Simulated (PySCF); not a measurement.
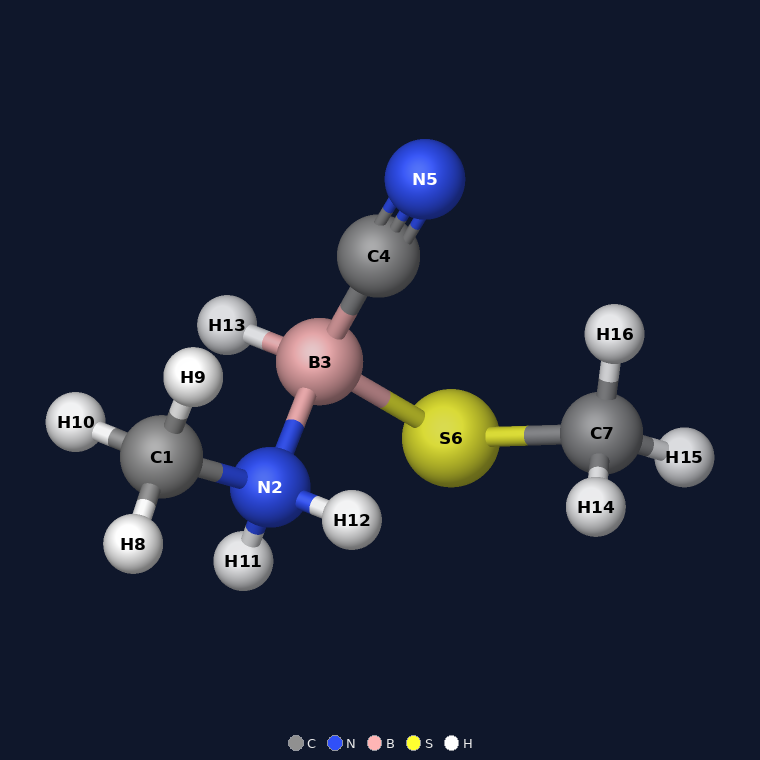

Computed geometry: GFN2-xTB optimisation. No frequency run is at hand to confirm it as a minimum. Method: B3LYP/pcJ-1 indirect spin-spin coupling, non-relativistic, gas phase (PySCF 2.14.0). Isotopes: 11B, 13C, 1H, 15N, 33S.

Give the spin–spin coupling constants of these pairs, with the number of bonds between them: N2/H12, N2/H11, N2/H8, N2/H13, N2/H10, N2/C4, B3/C7, B3/H11, B3/N5, B3/H12, B3/H10, B3/H14, N5/H13.

| pair | bonds apart | J (Hz) |
| --- | --- | --- |
| N2, H12 | 1 | −74.9 |
| N2, H11 | 1 | −77.0 |
| N2, H8 | 2 | 0.5 |
| N2, H13 | 2 | −2.8 |
| N2, H10 | 2 | −0.8 |
| N2, C4 | 2 | −2.8 |
| B3, C7 | 2 | −1.0 |
| B3, H11 | 2 | −3.5 |
| B3, N5 | 2 | −0.7 |
| B3, H12 | 2 | −3.4 |
| B3, H10 | 3 | 1.5 |
| B3, H14 | 3 | 0.7 |
| N5, H13 | 3 | −1.2 |

The geometry is semi-empirical. Around B such bond lengths and angles can be off by a tenth of an ångström or more and by several degrees, and values that hang on the shape move with them.

Cost: the B3LYP/pcJ-1 indirect spin-spin coupling run behind this (16 atoms in its input) needed 2.7 min (wall time) on one thread of Arm Neoverse N1, with a peak memory of 1.1 GiB. The host was shared, so the time is rough.
